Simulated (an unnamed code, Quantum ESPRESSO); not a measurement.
## (Ga1-xAlx)2O3 corundum: cell size against composition

Does the cell follow a straight line between the end members?

Calculated with the unnamed code, PBEsol, PAW files of the set soft_1, cutoff 600 eV, Fermi–Dirac smearing 0.02 eV, k-mesh 6×6×6, no spin polarisation, no spin-orbit coupling in one row; meshes follow the cell at fixed spacing.

Each composition is one ordered cell of the corundum structure with 4 sites to fill (x is the share of Al on the Ga sites), chosen so that its near-neighbour pairs are as close to random as the cell allows, with cell and atoms relaxed. The cell at x = 0.5: a = 5.2352 Å, b = 5.2352 Å, c = 5.2352 Å, α = 55.69°, β = 55.69°, γ = 55.69°.

```
atom       x       y       z
  Ga  0.1454  0.1454  0.1454
  Ga  0.3546  0.3546  0.3546
  Al  0.8531  0.8531  0.8531
  Al  0.6469  0.6469  0.6469
   O  0.0437  0.4563  0.7500
   O  0.7500  0.0437  0.4563
   O  0.4563  0.7500  0.0437
   O  0.9340  0.5660  0.2500
   O  0.2500  0.9340  0.5660
   O  0.5660  0.2500  0.9340
```

| x | formula | space group | volume for each atom (Å³) |
| --- | --- | --- | --- |
| 0 | Ga2O3 | R-3c | 9.710 |
| 0.5 | AlGaO3 | R32 | 9.132 |
| 0.75 | Al3GaO6 | R3 | 8.835 |
| 1 | Al2O3 | R-3c | 8.559 |

**Question.** Fit the trend and give the value at x = 0.25, a row left out above.

The law is y = (1 − x) y0 + x y1 − b x(1 − x). With w = x(1 − x) and δ the distance of each inner row from the straight line, b = −Σδw/Σw².

| x | w | δ |
| --- | --- | --- |
| 0.5 | 0.2500 | −0.003 |
| 0.75 | 0.1875 | −0.012 |

Σδw = −0.002828 and Σw² = 0.09766, so b = 0.029 Å³. At x = 0.25 the law gives 9.417 Å³. The run itself gives 9.410 Å³, so the estimate misses by 0.007 Å³; the fitted rows themselves lie up to 0.006 Å³ off the law.

At x = 0.5 the bowing term is 0.08 % of the value there, against 11.9 % between the ends, so the straight line holds well.

At least one end member isn't in its most stable structure here.

One small ordered cell stands for each composition, so a random alloy may differ.

The same fit over all rows at other levels or in other programs gives b = 0.035 Å³ with PBEsol (Quantum ESPRESSO, GBRV).

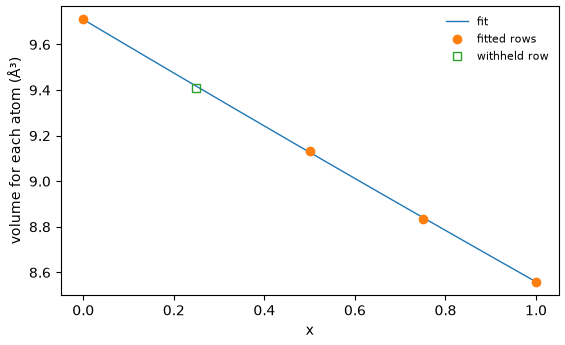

The fitted law, the rows behind it and the withheld row.

Wall times in the study that this comes from, which may hold more runs than are used here (PBEsol, 10 atoms), on shared hosts:

| program | run | formula | k-mesh | cutoff | hardware | wall time |
| --- | --- | --- | --- | --- | --- | --- |
| unnamed code | cell relaxation and bands | Ga2O3 | 6×6×6 | 600 eV | 4 threads of AMD EPYC 9B14 (Zen 4) | 18 s |
| unnamed code | cell relaxation and bands | AlGa3O6 | 6×6×6 | 600 eV | 4 threads of Arm Neoverse V1 | 63 s |
| unnamed code | cell relaxation and bands | AlGaO3 | 6×6×6 | 600 eV | 4 threads of Arm Neoverse V1 | 44 s |
| unnamed code | cell relaxation and bands | Al3GaO6 | 7×7×7 | 600 eV | 4 threads of Arm Neoverse V2 | 65 s |
| unnamed code | cell relaxation and bands | Al2O3 | 7×7×7 | 600 eV | 4 threads of Arm Neoverse N1 | 34 s |

[Logs are printed without paths, hosts, clocks, repeated set-up lines and the standing remarks that a program may print on its own settings, such as how far it seeks lower states.]

[This study's Quantum ESPRESSO runs used version 7.5.]
